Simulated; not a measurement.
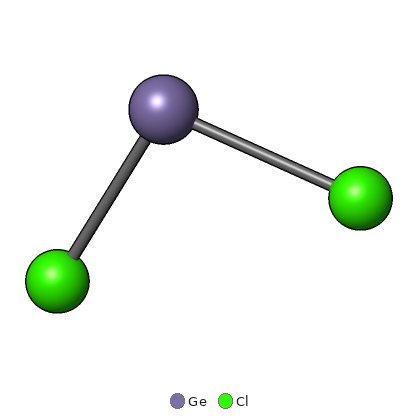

Sticks follow a distance rule. Harmonic vibrations computed with RKS PBE0-D4/def2-TZVP at a stationary point of the same level.

Minimum or transition state?

Answer. A minimum: no imaginary frequency, and the lowest mode lies at 158 cm⁻¹.

How many vibrational modes are there, and where do they lie?

Answer. 3 modes: 158, 388, 409 cm⁻¹.

Timing: a run of the PBE0-D4/def2-TZVP vibrational analysis behind this (3 atoms in its input) needed 6 s of wall time on 4 threads of Arm Neoverse V1. The host was shared, and the program was a development build.
